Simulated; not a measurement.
# SnSeS: an alloy's bands

An alloy of SnS₂ and SnSe₂ with 50 % of SnSe₂ (SnSeS, 12 atoms in one periodic arrangement; its atoms are relaxed, its cell lies between those of the end members). The parent structure has space group P3̄m1. The map gives the weight that the alloy's states hold at each wave vector k of the small cell. For this picture levels are drawn 200 meV wide (full width at half height); bright means much weight. Computed with LDA (a plane-wave cutoff of 420 eV and 4 × 4 × 4 k-points). Zero is the highest filled state on the path.

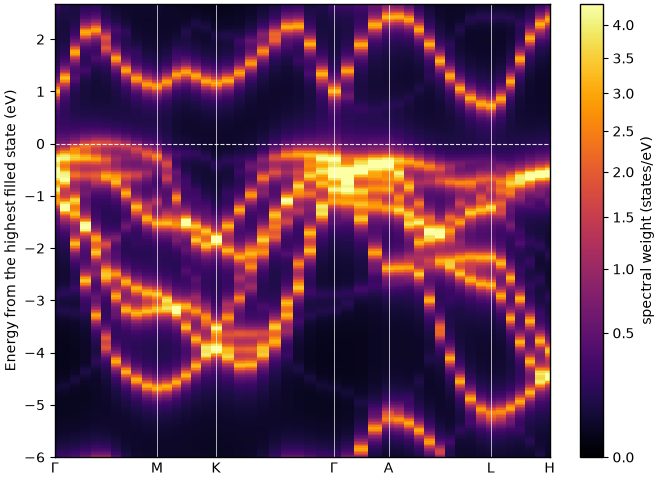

The table counts levels that hold over a fifth of a state; what lies within 0.08 eV is counted together and can hold more than one state. Of the labelled points, L has the lowest empty level, at 0.73 eV.

| point | highest filled level (eV) | small-cell states held | lowest empty level (eV) | small-cell states held  |
| --- | --- | --- | --- | --- |
| Γ | −0.24 | 1.22 | 1.00 | 0.99 |
| M | −0.24 | 0.78 | 1.10 | 0.91 |
| K | −1.83 | 1.91 | 1.16 | 0.98 |
| A | −0.32 | 0.94 | 2.42 | 0.96 |
| L | −0.67 | 0.53 | 0.73 | 0.98 |
| H | −0.53 | 1.86 | 2.37 | 0.97 |

One arrangement and one direction of each kind are shown; averaging over many would merge split levels into broadened bands. The functional's gaps are too small as a rule. The run has no spin–orbit coupling, which matters for Se and Sn.

Measured cost: 33 s on 4 threads of Arm Neoverse V1, shared host (SCF, states at listed k-points and DOS, LDA, SnSeS, 12 atoms, k-mesh 4×4×4, cutoff 420 eV).
